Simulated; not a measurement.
# Band structure of 1T-PbI₂ monolayer in an electric field

1T-PbI₂ monolayer, with a = 4.551 Å in the plane. A PBE calculation by the program (a plane-wave cutoff of 420 eV and 12 × 12 × 1 k-points). The field stands at right angles to the layer. Each panel has its zero at its own valence-band top.

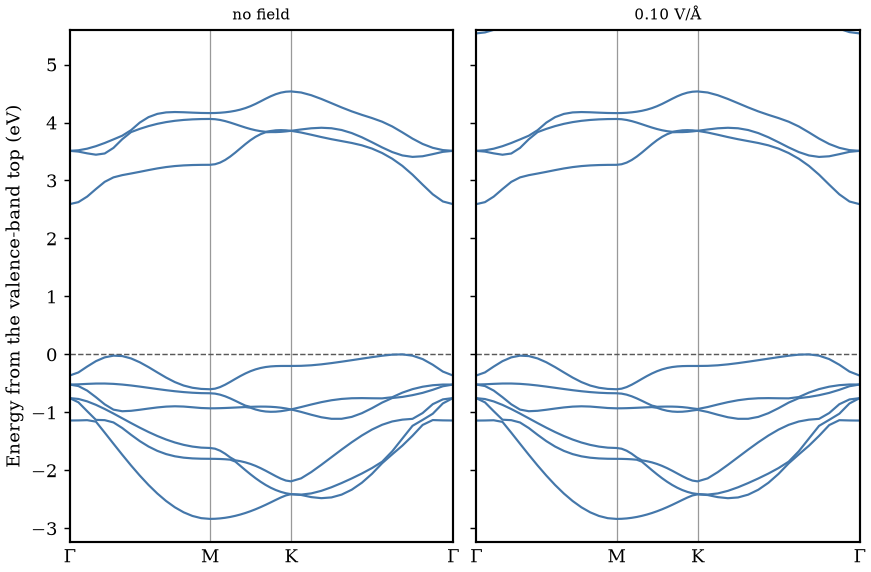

| field | gap on the path (eV) | smallest vertical gap (eV) | valence top | conduction bottom |
| --- | --- | --- | --- | --- |
| no field | 2.59 | 2.93 | between Γ and K (about 31 % of the way from Γ) | Γ |
| 0.10 V/Å | 2.59 | 2.93 | between Γ and K (about 31 % of the way from Γ) | Γ |

The gap on this path changes by less than 0.01 eV. PBE as a rule gives too small a gap, so the measured one is probably larger. Spin–orbit coupling is left out.

What the underlying runs cost (PBE-D3(BJ), PbI2, 3 atoms, k-mesh 12×12×1, cutoff 420 eV), all on 2 threads of Arm Neoverse V2, shared host:

| run | wall time |
| --- | --- |
| SCF, bands and DOS | 20 s |
| SCF and bands | 20 s |
